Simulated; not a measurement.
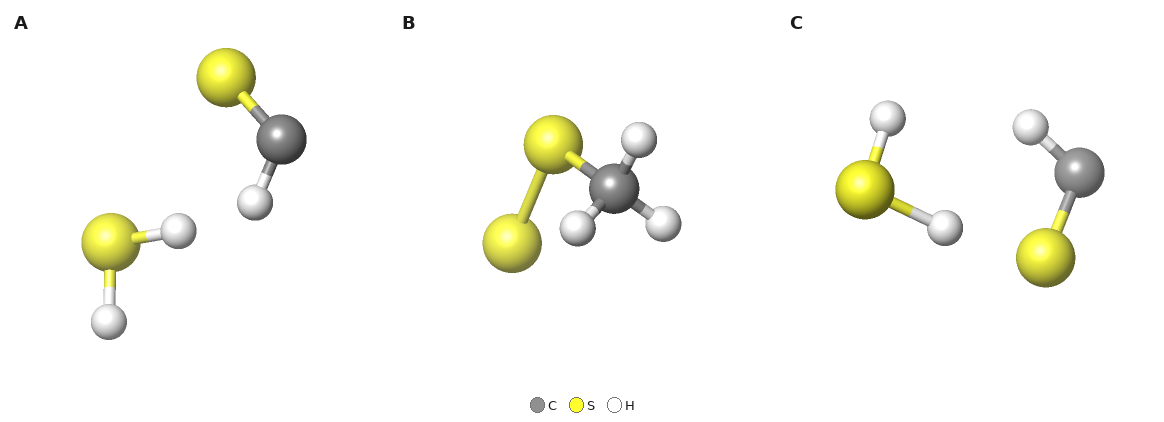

3 stationary structures of one formula. State: charge −1, singlet. Geometries: PBE0-D4/def2-TZVPD. Electronic energies: RHF-CCSD(T) (frozen core)/def2-TZVPPD, without zero-point energy. No frequency run is at hand to confirm each as a minimum.

Rank them by energy, lowest first.

Answer. B is lowest (Cs); C lies 246.7 kJ/mol above it (Cs), A lies 262.0 kJ/mol above it (Cs).

Timing: 3 timed runs behind this (CCSD(T)/def2-TZVPPD; inputs of 6 atoms) took 37 to 41 s of wall time each, on 2 threads of Arm Neoverse V2. The hosts were shared, and the program was a development build.
